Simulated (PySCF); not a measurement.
C4H16BNSi

```yaml
atoms:
  - { symbol: B, position_ang: [1.3395, 1.8269, -0.1134] }
  - { symbol: N, position_ang: [0.9735, 0.2380, -0.4453] }
  - { symbol: C, position_ang: [2.0287, -0.6165, 0.0860] }
  - { symbol: Si, position_ang: [-0.7157, -0.2421, -0.0050] }
  - { symbol: C, position_ang: [-1.8307, 0.5404, -1.3306] }
  - { symbol: C, position_ang: [-1.0623, 0.3343, 1.7684] }
  - { symbol: C, position_ang: [-0.8194, -2.1456, -0.1367] }
  - { symbol: H, position_ang: [0.4090, 2.4774, -0.4806] }
  - { symbol: H, position_ang: [1.5160, 1.9020, 1.0611] }
  - { symbol: H, position_ang: [2.3283, 2.0624, -0.7416] }
  - { symbol: H, position_ang: [1.0603, 0.2481, -1.4555] }
  - { symbol: H, position_ang: [1.9826, -0.5981, 1.1720] }
  - { symbol: H, position_ang: [1.9318, -1.6478, -0.2595] }
  - { symbol: H, position_ang: [2.9998, -0.2260, -0.2143] }
  - { symbol: H, position_ang: [-2.8750, 0.4856, -1.0410] }
  - { symbol: H, position_ang: [-1.7335, 0.0440, -2.2929] }
  - { symbol: H, position_ang: [-1.5817, 1.5873, -1.4696] }
  - { symbol: H, position_ang: [-0.4249, -0.1691, 2.4905] }
  - { symbol: H, position_ang: [-2.0936, 0.1511, 2.0553] }
  - { symbol: H, position_ang: [-0.8722, 1.3993, 1.8516] }
  - { symbol: H, position_ang: [-0.4538, -2.5148, -1.0913] }
  - { symbol: H, position_ang: [-1.8523, -2.4651, -0.0458] }
  - { symbol: H, position_ang: [-0.2593, -2.6448, 0.6480] }
```

Geometry: GFN2-xTB.

The calculation used PBE0/pcSseg-1, SCF density, gas phase, non-relativistic (PySCF 2.14.0).

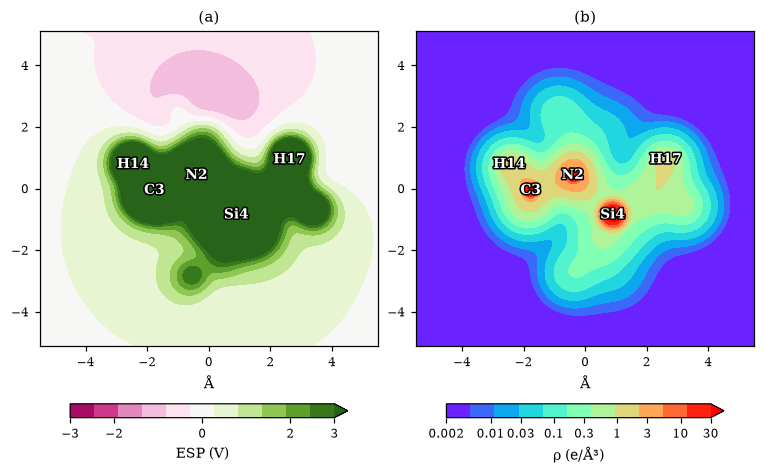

Figure 1. (a) electrostatic potential; (b) total electron density on the plane of atoms N2, C3 and H14.

### Describe what can be read from this map.

- Atoms in the plane: N, C, Si and H.
- C–N (1.46 Å): the density is about 1.9 e/Å³ at the midpoint.
- Si–N (1.81 Å): ρ is about 0.97 e/Å³ halfway.
- C–H (1.09 Å): ρ at the midpoint is about 2 e/Å³.
- In this plane, outside the dense part of the molecule, the potential is most negative (−1.4 V) near H10, which lies off the plane.

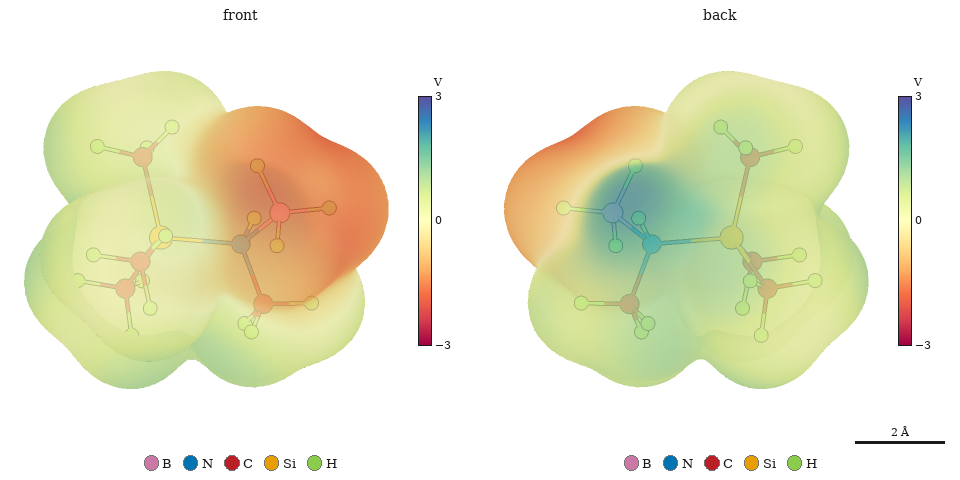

Figure 2. The molecular electrostatic potential painted on the density surface at 0.002 e/bohr³, seen from the front and from behind; red is negative and blue positive.

### Where is the surface potential most negative and most positive?

The most negative region (about −1.7 V, or −39 kcal/mol for a unit charge) lies over H10, the most positive (about +2.0 V, or +46 kcal/mol for a unit charge) over H11.

### How polar is the molecule by this calculation?

Its dipole moment is 5.10 D.

Run time: the PBE0/pcSseg-1 NMR shielding run behind this (23 atoms in its input) took 79 s (wall time) on one thread of Arm Neoverse N1, with a peak memory of 1 GiB. The host was shared with other jobs.
